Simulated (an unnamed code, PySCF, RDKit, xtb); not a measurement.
# Isomers of C6H4OS2, a sample narrowed down, part 2 of 2

A sample of isomers of C6H4OS2 is drawn. Aim: find which of them has the lowest free energy at 298.15 K, then its properties. The sample is small against all isomers, and the most stable one of this formula need not be in it.

xtb, the unnamed code and PySCF; isolated molecules. The steps go on from the part before.

### 12 Free energies and the winner

Energies in kcal/mol from c383a; G adds the thermal terms to the CCSD(T)/def2-SVP + MP2/def2-TZVPP - MP2/def2-SVP energy. The columns left of the relaxed level are at the tight-binding geometries.

```
label         SMILES     spin  GFN2-xTB  HF/STO-3G  r2SCAN-D4/def2-SVP  r2SCAN-D4/def2-SVP, relaxed  HF/def2-SVP  MP2/def2-SVP  CCSD(T)/def2-SVP + MP2/def2-TZVPP - MP2/def2-SVP     G  share at equilibrium     T1
c383a  Oc1csc2ccsc12  singlet       0.0        0.0                 0.0                          0.0          0.0           0.0                                               0.0   0.0               100.0 %  0.013
c377a  Sc1cc2occc2s1  singlet       1.9        4.0                13.4                         11.5         10.2          12.0                                              14.5  12.7               < 0.1 %  0.013
c773a  Sc1csc2ccoc12  singlet       0.5        3.5                12.5                         12.2         10.8          12.8                                              14.7  13.2               < 0.1 %  0.013
```

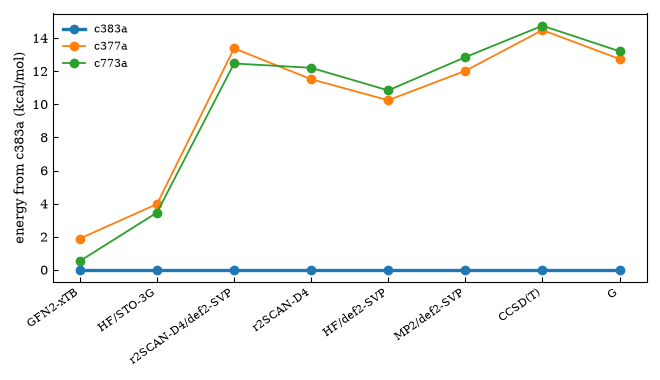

The finalists at each level, measured from c383a.

Lowest found: c383a, `Oc1csc2ccsc12`, a singlet. Bond lengths: C1–C2 1.380 Å, C3–C4 1.423 Å, C4–C5 1.375 Å, C1–C6 1.425 Å, C3–C6 1.397 Å, C1–O7 1.352 Å, C2–S8 1.746 Å, C3–S8 1.735 Å, C5–S9 1.739 Å, C6–S9 1.730 Å, O7–H10 0.966 Å, C2–H11 1.091 Å, C4–H12 1.091 Å, C5–H13 1.090 Å. Some angles: C1–C2–S8 112.9°, C2–C1–C6 111.1°, C2–C1–O7 127.9°, C6–C1–O7 120.9°, C3–C4–C5 110.9°, C4–C3–C6 113.5°, C4–C3–S8 135.5°, C6–C3–S8 111.1°, C4–C5–S9 113.5°, C1–C6–C3 113.7°.

```xyz
13

C    -0.4084   -1.3326    0.1399
C    -1.7326   -1.2837   -0.2449
C    -0.2141   -1.0111   -2.1935
C     0.6565   -0.8550   -3.3083
C     1.9726   -0.9053   -2.9128
C     0.4586   -1.1760   -0.9801
O     0.0891   -1.5022    1.3854
S    -1.9333   -1.0479   -1.9629
S     2.1745   -1.1403   -1.2011
H    -0.6445   -1.5900    2.0083
H    -2.6122   -1.3742    0.3936
H     0.3402   -0.7136   -4.3428
H     2.8585   -0.8157   -3.5424
```

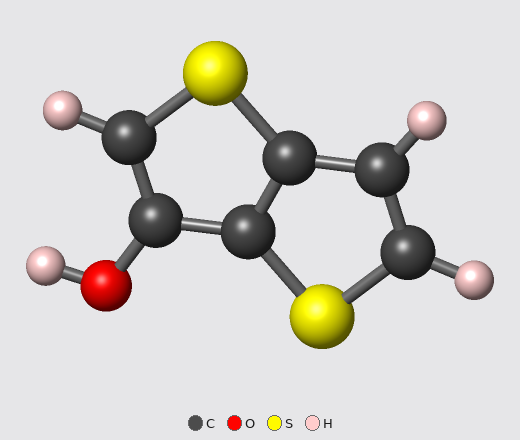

The lowest structure found, seen from a chosen angle (carbon dark grey, oxygen red, sulfur yellow, hydrogen pink).

### 13 Density, orbitals and dipole (PBE0/def2-SVPD)

Input file input.yaml:

```yaml
crystal:
  periodic: [false, false, false]
  atoms:
    - symbol: C
      position_ang: [-0.408449, -1.332607, 0.139944]
    - symbol: C
      position_ang: [-1.732647, -1.283658, -0.244948]
    - symbol: C
      position_ang: [-0.214100, -1.011105, -2.193526]
    - symbol: C
      position_ang: [0.656482, -0.854985, -3.308281]
    - symbol: C
      position_ang: [1.972619, -0.905267, -2.912755]
    - symbol: C
      position_ang: [0.458641, -1.175986, -0.980100]
    - symbol: O
      position_ang: [0.089114, -1.502224, 1.385399]
    - symbol: S
      position_ang: [-1.933295, -1.047932, -1.962945]
    - symbol: S
      position_ang: [2.174471, -1.140256, -1.201121]
    - symbol: H
      position_ang: [-0.644462, -1.590039, 2.008290]
    - symbol: H
      position_ang: [-2.612180, -1.374229, 0.393551]
    - symbol: H
      position_ang: [0.340245, -0.713558, -4.342837]
    - symbol: H
      position_ang: [2.858458, -0.815693, -3.542365]
basis:
  gaussian:
    orbitals: def2-SVPD
hamiltonian:
  xc: pbe0
output: {forces: true, orbitals: {seedname: orbitals}}
```

On the command line:

```bash
$ dft run input.yaml --threads 4 --pin off --max-ram 7830MiB --events-out events.jsonl --progress --plain --runs-dir runs
```

Standard output, cut to the lines that bear on the results:

```text
Warning: RAYON_NUM_THREADS=4 ignored (pool sized by the plan → 4); use --threads N
Functional definition: PBE0
  name "PBE0"
[...]
2005 factors; their error is unknown
[...]
mean field -29975.15769748 eV, -1101.5667274908 hartree, gradient 3.3e-5 eV, S^2 0.000000; 0 other end points of the search recorded, 0 dependent functions left out
[...]
reference -29975.15774670 eV, -1101.5667292996 hartree; 40, 40 occupied and 189, 189 virtual orbitals, 2005 factors
[...]
Atom 8 at     2.174471    -1.140256    -1.201121 Å, force    -0.154806     0.016729    -0.122947 eV/Å
Atom 9 at    -0.644462    -1.590039     2.008290 Å, force     0.285498     0.011541    -0.077683 eV/Å
Atom 10 at    -2.612180    -1.374229     0.393551 Å, force     0.067625     0.006687    -0.045418 eV/Å
Atom 11 at     0.340245    -0.713558    -4.342837 Å, force     0.035051    -0.009770     0.071854 eV/Å
Atom 12 at     2.858458    -0.815693    -3.542365 Å, force    -0.079060    -0.006070     0.039604 eV/Å
Dipole moment:    -0.190676    -0.012014     0.083771 e Å
```

It took 9.6 s on 4 threads of Arm Neoverse V1, shared host; peak memory 0.96 GiB.

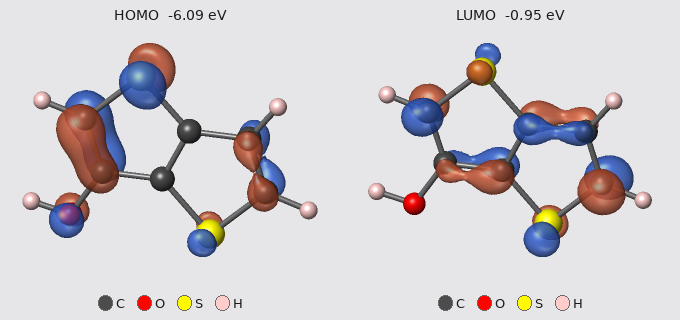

Frontier orbitals of this run, surfaces at ±0.2 Å^-3/2.

### 14 Electronic excitations (TD-PBE0/def2-SVPD)

An in-house driver calls PySCF's response routines at TD-PBE0/def2-SVPD; it has no typed input.

Standard output:

```text
coarse grid: 13336 points
cycle   1  E = -1101.3861764677  dE =  1.830e+00  |g| = 5.316e-01  |ddm| = 8.601e+00
cycle   2  E = -1101.3372437727  dE =  4.893e-02  |g| = 7.380e-01  |ddm| = 1.929e+00
cycle   3  E = -1101.4426132065  dE = -1.054e-01  |g| = 1.027e-01  |ddm| = 1.220e+00
cycle   4  E = -1101.4443736949  dE = -1.760e-03  |g| = 5.623e-02  |ddm| = 2.914e-01
cycle   5  E = -1101.4451933724  dE = -8.197e-04  |g| = 1.143e-02  |ddm| = 1.329e-01
cycle   6  E = -1101.4452250040  dE = -3.163e-05  |g| = 4.362e-03  |ddm| = 5.385e-02
cycle   7  E = -1101.4452298298  dE = -4.826e-06  |g| = 1.098e-03  |ddm| = 1.805e-02
final grid: 123440 points
cycle   8  E = -1101.5667276019  dE = -1.253e-05  |g| = 1.275e-02  |ddm| = 2.210e-01
cycle   9  E = -1101.5666608952  dE =  6.671e-05  |g| = 2.052e-02  |ddm| = 7.539e-02
cycle  10  E = -1101.5667676067  dE = -1.067e-04  |g| = 1.849e-03  |ddm| = 5.845e-02
cycle  11  E = -1101.5667684739  dE = -8.672e-07  |g| = 4.873e-04  |ddm| = 6.594e-03
cycle  12  E = -1101.5667685372  dE = -6.330e-08  |g| = 9.204e-05  |ddm| = 1.341e-03
cycle  13  E = -1101.5667685388  dE = -1.617e-09  |g| = 4.991e-05  |ddm| = 3.700e-04
cycle  14  E = -1101.5667685394  dE = -5.994e-10  |g| = 1.118e-05  |ddm| = 1.471e-04
converged SCF energy = -1101.5667685394

Static polarisability (au): isotropic 109.655, principal 64.844 119.028 145.094

Singlet excitations
state   eV       nm        f      main configurations
  1   4.5413    273.0   0.19986   H->L 0.94
  2   4.8802    254.1   0.00003   H->L+1 0.94
  3   5.0823    244.0   0.11791   H-1->L 0.93
  4   5.2476    236.3   0.00001   H->L+2 0.93
  5   5.5339    224.0   0.00064   H->L+3 0.73, H-1->L+1 0.15
  6   5.5475    223.5   0.00112   H-1->L+1 0.61, H->L+3 0.19, H-1->L+2 0.15
  7   5.7347    216.2   0.02051   H-2->L 0.54, H->L+4 0.41
  8   5.8899    210.5   0.00439   H-1->L+2 0.68, H-1->L+1 0.15, H-1->L+3 0.09

Triplet excitations (Tamm-Dancoff, eV): 3.1091 3.8042 4.3818
```

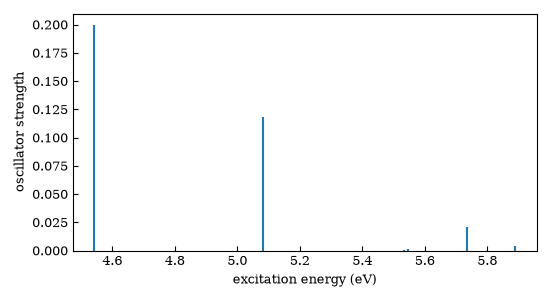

Vertical excitations as sticks.

The roots found:

```
excited state  energy (eV)  strength
            1        4.541    0.1999
            2        4.880    0.0000
            3        5.082    0.1179
            4        5.248    0.0000
            5        5.534    0.0006
            6        5.548    0.0011
            7        5.735    0.0205
            8        5.890    0.0044
```

### 15 NMR shieldings (GIAO PBE0/pcSseg-1)

An in-house driver calls PySCF's response routines at GIAO PBE0/pcSseg-1; it has no typed input.

Standard output:

```text
coarse grid: 13336 points
cycle   1  E = -1101.8049277022  dE =  1.910e+00  |g| = 5.614e-01  |ddm| = 4.169e+00
cycle   2  E = -1101.7608446562  dE =  4.408e-02  |g| = 7.536e-01  |ddm| = 1.365e+00
cycle   3  E = -1101.8634160693  dE = -1.026e-01  |g| = 1.041e-01  |ddm| = 8.775e-01
cycle   4  E = -1101.8651569666  dE = -1.741e-03  |g| = 5.610e-02  |ddm| = 1.400e-01
cycle   5  E = -1101.8659565782  dE = -7.996e-04  |g| = 1.146e-02  |ddm| = 6.291e-02
cycle   6  E = -1101.8659873123  dE = -3.073e-05  |g| = 4.222e-03  |ddm| = 1.672e-02
cycle   7  E = -1101.8659916269  dE = -4.315e-06  |g| = 1.269e-03  |ddm| = 6.533e-03
final grid: 123440 points
cycle   8  E = -1101.9343676156  dE = -1.183e-05  |g| = 1.302e-02  |ddm| = 3.865e-02
cycle   9  E = -1101.9343066767  dE =  6.094e-05  |g| = 2.055e-02  |ddm| = 3.437e-02
cycle  10  E = -1101.9344062540  dE = -9.958e-05  |g| = 1.674e-03  |ddm| = 2.348e-02
cycle  11  E = -1101.9344069304  dE = -6.764e-07  |g| = 4.485e-04  |ddm| = 2.181e-03
cycle  12  E = -1101.9344069824  dE = -5.206e-08  |g| = 9.253e-05  |ddm| = 5.313e-04
cycle  13  E = -1101.9344069839  dE = -1.467e-09  |g| = 4.459e-05  |ddm| = 1.345e-04
cycle  14  E = -1101.9344069844  dE = -4.625e-10  |g| = 8.890e-06  |ddm| = 5.858e-05
converged SCF energy = -1101.9344069844

GIAO shielding tensors (ppm)
atom      isotropic    diamagn.    paramagn.     s11        s22        s33       span
  0 C       30.545     244.186    -213.642    -41.280     34.499     98.415    139.695
  1 C       78.759     261.135    -182.376     15.496     95.238    125.543    110.047
  2 C       38.895     264.578    -225.683    -15.427     14.195    117.917    133.344
  3 C       58.813     249.230    -190.416    -23.170     47.080    152.530    175.700
  4 C       46.790     264.688    -217.897    -42.061     53.871    128.561    170.623
  5 C       48.727     260.539    -211.812     -5.356     36.022    115.515    120.871
  6 O      226.798     388.327    -161.529    154.643    257.627    268.125    113.482
  7 S      361.722    1054.563    -692.841    199.931    436.630    448.605    248.674
  8 S      313.780    1055.949    -742.169    164.691    336.568    440.081    275.389
  9 H       26.850      30.827      -3.977     17.945     25.480     37.124     19.178
 10 H       25.233      30.582      -5.350     20.986     26.138     28.573      7.587
 11 H       24.051      28.754      -4.703     19.890     25.442     26.820      6.930
 12 H       23.963      29.363      -5.400     20.445     24.493     26.950      6.505
```

Isotropic shieldings, averaged over atoms that the bond graph makes equivalent (absolute, not shifts):

```
atoms  shielding (ppm)
   C1             30.5
   C2             78.8
   C3             38.9
   C4             58.8
   C5             46.8
   C6             48.7
   O7            226.8
   S8            361.7
   S9            313.8
  H10            26.85
  H11            25.23
  H12            24.05
  H13            23.96
```

### 16 The cation at the same geometry (PBE0/def2-SVPD)

input.yaml: that of step 13 with these lines changed.

```diff
@@ -1 +1,3 @@
+basis:
+  gaussian: {orbitals: def2-SVPD}
 crystal:
@@ -29,7 +31,4 @@
       position_ang: [2.858458, -0.815693, -3.542365]
-basis:
-  gaussian:
-    orbitals: def2-SVPD
-hamiltonian:
-  xc: pbe0
-output: {forces: true, orbitals: {seedname: orbitals}}
+total_charge: 1
+magnetization: {spin_polarized: true, initial_magnetization: 1}
+hamiltonian: {xc: {name: PBE0}}
```

On the command line:

```bash
$ dft run input.yaml --threads 4 --pin off --max-ram 7830MiB --events-out events.jsonl --progress --plain --runs-dir runs
```

Standard output, cut to the lines that bear on the results:

```text
Warning: RAYON_NUM_THREADS=4 ignored (pool sized by the plan → 4); use --threads N
[... 2 set-up lines as earlier in the session ...]
[...]
2005 factors; their error is unknown
[...]
mean field -29967.33130166 eV, -1101.2791127494 hartree, gradient 1.6e-5 eV, S^2 0.758529; 2 other end points of the search recorded, 0 dependent functions left out
reference -29967.33135767 eV, -1101.2791148076 hartree; 40, 39 occupied and 189, 190 virtual orbitals, 2005 factors
Total energy: -29967.33135767 eV, -1101.2791148076 hartree
```

It took 20 s on 4 threads of Arm Neoverse V1, shared host; peak memory 1.2 GiB.

Difference from the parent: 7.83 eV.

### 17 The anion at the same geometry (PBE0/def2-SVPD)

Input file input.yaml:

```yaml
basis:
  gaussian: {orbitals: def2-SVPD}
crystal:
  periodic: [false, false, false]
  atoms:
    - {symbol: C, position_ang: [-0.408449, -1.332607, 0.139944]}
    - {symbol: C, position_ang: [-1.732647, -1.283658, -0.244948]}
    - {symbol: C, position_ang: [-0.214100, -1.011105, -2.193526]}
    - {symbol: C, position_ang: [0.656482, -0.854985, -3.308281]}
    - {symbol: C, position_ang: [1.972619, -0.905267, -2.912755]}
    - {symbol: C, position_ang: [0.458641, -1.175986, -0.980100]}
    - {symbol: O, position_ang: [0.089114, -1.502224, 1.385399]}
    - {symbol: S, position_ang: [-1.933295, -1.047932, -1.962945]}
    - {symbol: S, position_ang: [2.174471, -1.140256, -1.201121]}
    - {symbol: H, position_ang: [-0.644462, -1.590039, 2.008290]}
    - {symbol: H, position_ang: [-2.612180, -1.374229, 0.393551]}
    - {symbol: H, position_ang: [0.340245, -0.713558, -4.342837]}
    - {symbol: H, position_ang: [2.858458, -0.815693, -3.542365]}
total_charge: -1
magnetization: {spin_polarized: true, initial_magnetization: 1}
hamiltonian: {xc: pbe0}
scf: {lower_state_search: "off"}
```

On the command line:

```bash
$ dft run input.yaml --threads 4 --pin off --max-ram 7830MiB --events-out events.jsonl --progress --plain --runs-dir runs
```

Standard output, cut to the lines that bear on the results:

```text
Warning: RAYON_NUM_THREADS=4 ignored (pool sized by the plan → 4); use --threads N
[... 2 set-up lines as earlier in the session ...]
[...]
2005 factors; their error is unknown
[...]
mean field -29974.47349735 eV, -1101.5415835996 hartree, gradient 8.8e-6 eV, S^2 0.764074; 0 other end points of the search recorded, 0 dependent functions left out
reference -29974.47354283 eV, -1101.5415852712 hartree; 41, 40 occupied and 188, 189 virtual orbitals, 2005 factors
Total energy: -29974.47354283 eV, -1101.5415852712 hartree
Checks for a lower state left out: stability, starts, cluster_reference, orbital_swaps, neighbouring_geometries, increment
```

Wall time 9.9 s (4 threads of Arm Neoverse V1, shared host); peak memory 1.1 GiB.

Parent less the species with the added electron: -0.68 eV. The extra electron isn't bound at this geometry, so the number measures the basis, not the molecule.

### 18 The triplet at the same geometry (PBE0/def2-SVPD)

Input file input.yaml:

```yaml
crystal:
  periodic: [false, false, false]
  atoms:
    - symbol: C
      position_ang: [-0.408449, -1.332607, 0.139944]
    - symbol: C
      position_ang: [-1.732647, -1.283658, -0.244948]
    - symbol: C
      position_ang: [-0.214100, -1.011105, -2.193526]
    - symbol: C
      position_ang: [0.656482, -0.854985, -3.308281]
    - symbol: C
      position_ang: [1.972619, -0.905267, -2.912755]
    - symbol: C
      position_ang: [0.458641, -1.175986, -0.980100]
    - symbol: O
      position_ang: [0.089114, -1.502224, 1.385399]
    - symbol: S
      position_ang: [-1.933295, -1.047932, -1.962945]
    - symbol: S
      position_ang: [2.174471, -1.140256, -1.201121]
    - symbol: H
      position_ang: [-0.644462, -1.590039, 2.008290]
    - symbol: H
      position_ang: [-2.612180, -1.374229, 0.393551]
    - symbol: H
      position_ang: [0.340245, -0.713558, -4.342837]
    - symbol: H
      position_ang: [2.858458, -0.815693, -3.542365]
basis:
  gaussian: {orbitals: def2-SVPD}
magnetization: {spin_polarized: true, initial_magnetization: 2}
hamiltonian: {xc: pbe0}
```

On the command line:

```bash
$ dft run input.yaml --threads 4 --pin off --max-ram 7830MiB --events-out events.jsonl --progress --plain --runs-dir runs
```

Standard output, cut to the lines that bear on the results:

```text
Warning: RAYON_NUM_THREADS=4 ignored (pool sized by the plan → 4); use --threads N
[... 2 set-up lines as earlier in the session ...]
[...]
2005 factors; their error is unknown
[...]
mean field -29971.96955856 eV, -1101.4495655464 hartree, gradient 5.5e-6 eV, S^2 2.014044; 4 other end points of the search recorded, 0 dependent functions left out
reference -29971.96960721 eV, -1101.4495673342 hartree; 41, 39 occupied and 188, 190 virtual orbitals, 2005 factors
Total energy: -29971.96960721 eV, -1101.4495673342 hartree
```

Run time: 30 s. Hardware: 4 threads of Arm Neoverse V1, shared host; peak memory 1.3 GiB.

It lies 3.19 eV above the singlet.

### 19 Outcome

The summary covers parts 1 to 2.

```
                                           quantity                                                                    value
                             lowest structure found                                                   Oc1csc2ccsc12, singlet
                                      next finalist                        Sc1cc2occc2s1, singlet, 12.7 kcal/mol higher in G
          share at equilibrium, among the finalists                                                                  100.0 %
                                             funnel  10 starts, 10 minima at GFN2-xTB, 7 screening runs, 4 relaxed, 3 ranked
                     dipole moment (PBE0/def2-SVPD)                                                                   1.00 D
                       HOMO energy (PBE0/def2-SVPD)                                                                 -6.09 eV
                       LUMO energy (PBE0/def2-SVPD)                                                                 -0.95 eV
                     HOMO–LUMO gap (PBE0/def2-SVPD)                                                                  5.14 eV
              lowest excitation (TD-PBE0/def2-SVPD)                                                      4.54 eV (f = 0.200)
lowest triplet excitation, same level, Tamm-Dancoff                                                                  3.11 eV
                         vertical ionisation energy                                                                  7.83 eV
                         vertical electron affinity                       -0.68 eV (unbound: the value depends on the basis)
                      vertical triplet less singlet                                                                 +3.19 eV
```

What this shows: `Oc1csc2ccsc12` comes out lowest. The margin of 12.7 kcal/mol over the next finalist is beyond the usual error of the last level; it says nothing of structures that weren't ranked. GFN2-xTB, HF/STO-3G, r2SCAN-D4/def2-SVP, r2SCAN-D4/def2-SVP, relaxed, HF/def2-SVP and MP2/def2-SVP already put its bonding pattern lowest among the structures in one piece. The search is not exhaustive (a finite list of starts, one conformer a finalist), so a lower isomer can't be ruled out. Only 7 drawn patterns were tried, so whole families of isomers are missing, and the result ranks this sample alone.
